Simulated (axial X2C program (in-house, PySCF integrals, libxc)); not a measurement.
Relativistic diatomic calculation, with input and output: IrH⁻

System: IrH⁻, single determinant with M_S = 1/2 and |Λ| = 2.
Method: HF, spin-free X2C-1e, Ir dyall-acv3z, H dyall-av3z (cores contracted) (axial X2C program (in-house, PySCF integrals, libxc)).

Summary:

| quantity | value |
| --- | --- |
| outcome | converged |
| largest ⟨S²⟩ along the curve | 1.58 |
| hardware | 1 thread of Arm Neoverse V2, 24 GiB of memory available, shared host |
| wall time | 6.7 s |
| peak memory | 0.72 GiB |

Remarks:

Hartree–Fock lacks correlation, so it usually binds too weakly. ⟨S²⟩ reaches 1.58 where a pure state of this multiplicity has 0.75, so the determinant is spin-contaminated. Limits: 5 of the 10 points asked for were kept.

The input:
```
{"zs": [77, 1], "q": -1, "bas": ["dyall-acv3z", "dyall-av3z"], "levels": ["PBE0", "HF", "TPSS"], "cc": true, "r0": 1.54, "thr": -2.0, "nmax": 90, "npts": 10, "nst": 2, "ntry": 6}
```

The line is the task of a batch: nuclear charges, charge, bases, the levels to run, a first guess of the distance and further settings. This report covers HF without spin-orbit coupling. The log is that of the reference distance 1.545 Å.

Launched within a batch (the task file carries these settings):
```bash
python <driver script> task.json out
```

The program's output:
```
spin-free X2C-1e  HF
basis functions 213  fitting functions 1053  grid points 5069
iter        total energy     max residual
   1     -17824.677988831     1.09e+00
   2     -17824.717830005     1.71e-02
   3     -17824.721776759     1.41e-01
   4     -17824.725984190     7.78e-02
   5     -17824.731363784     4.87e-02
   6     -17824.734027868     8.05e-02
   7     -17824.736302570     5.47e-02
   8     -17824.736811838     4.71e-03
   9     -17824.736933845     1.04e-02
  10     -17824.736998149     5.08e-03
  11     -17824.737013225     3.21e-04
  12     -17824.737019586     1.68e-03
  13     -17824.737021949     1.11e-03
  14     -17824.737023203     1.17e-04
  15     -17824.737023788     4.16e-04
  16     -17824.737023999     2.84e-04
  17     -17824.737024055     5.96e-05
  18     -17824.737024066     2.79e-05
  19     -17824.737024068     2.60e-05
  20     -17824.737024069     6.22e-06
  21     -17824.737024069     3.82e-06
  22     -17824.737024069     3.82e-06
  23     -17824.737024069     8.82e-07
converged
one-electron -24523.17892014  Coulomb 7020.19526997  exact exchange -348.12660706  xc functional 0.00000000  nuclear repulsion 26.37323317
correlated 11  virtual 257  natural virtual 90  E(MP2) -0.316914285  MP2 remainder -0.016447758
iter   CCSD correlation   residual
   1     -0.285136269   1.70e-01
   2     -0.296687004   9.26e-02
   3     -0.303979236   7.16e-02
   4     -0.308145527   4.83e-02
   5     -0.311098937   2.78e-02
   6     -0.311740380   1.13e-02
   7     -0.311968908   4.09e-03
   8     -0.311993733   1.74e-03
   9     -0.311987774   7.72e-04
  10     -0.311978843   3.31e-04
  11     -0.311977680   1.51e-04
  12     -0.311977763   6.45e-05
  13     -0.311977548   2.71e-05
  14     -0.311977584   1.24e-05
  15     -0.311977397   6.65e-06
  16     -0.311977406   3.13e-06
(T) -0.01673682505891875  T1 0.1732  D1 0.5543  max T2 0.088
```

The points of the curve:

| R (Å) | E (hartree) | dipole (D; origin at the first atom, positive when the second is positive) | highest filled (eV) | lowest empty (eV) |
| --- | --- | --- | --- | --- |
| 1.452 | −17824.729171 | 4.03 | −0.29 | 2.14 |
| 1.499 | −17824.734031 | 3.87 | −0.32 | 2.15 |
| 1.545 | −17824.737024 | 3.65 | −0.36 | 2.16 |
| 1.599 | −17824.738629 | 3.35 | −0.41 | 2.17 |
| 1.653 | −17824.738654 | 3.01 | −0.46 | 2.18 |

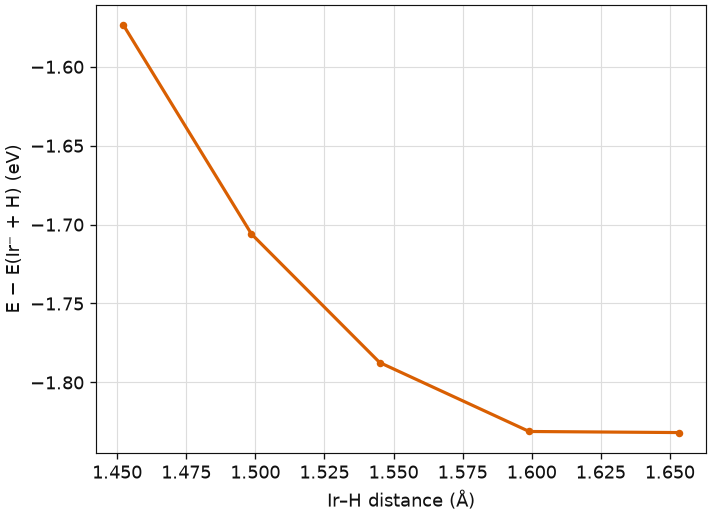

**Figure 1.** Energy at 5 bond lengths, for one set of occupations held fixed; the line joins the points. The lowest point is at 1.65 Å, the end of the range, so no minimum is bracketed. The lowest point lies 1.83 eV below Ir⁻ + H.

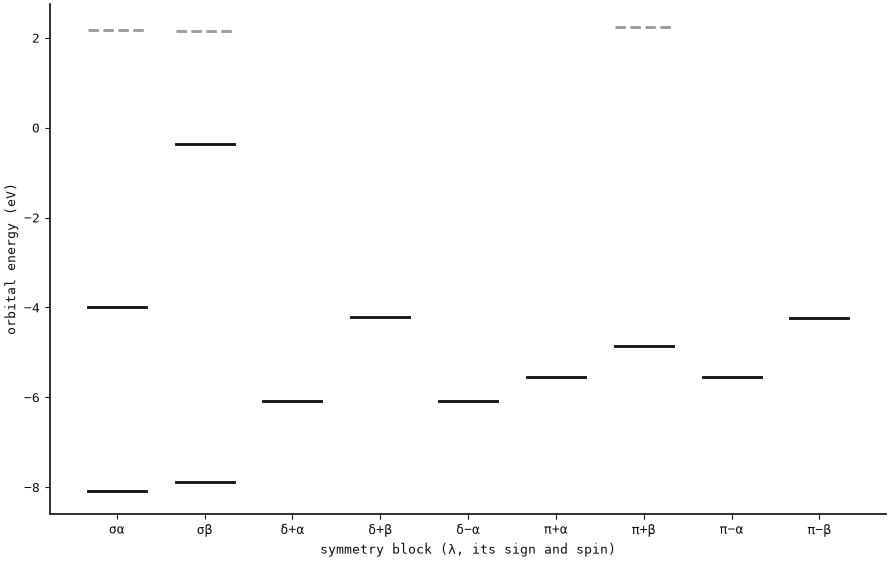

**Figure 2.** Orbital energies near the frontier at 1.54 Å, filled (solid) and empty (dashed); a label such as π−α means λ = −1 and α spin. The highest filled orbital (σβ; 51 % Ir s, 36 % Ir p) lies at −0.36 eV, the lowest empty one (σβ; 86 % Ir p, 13 % Ir s) at 2.16 eV.
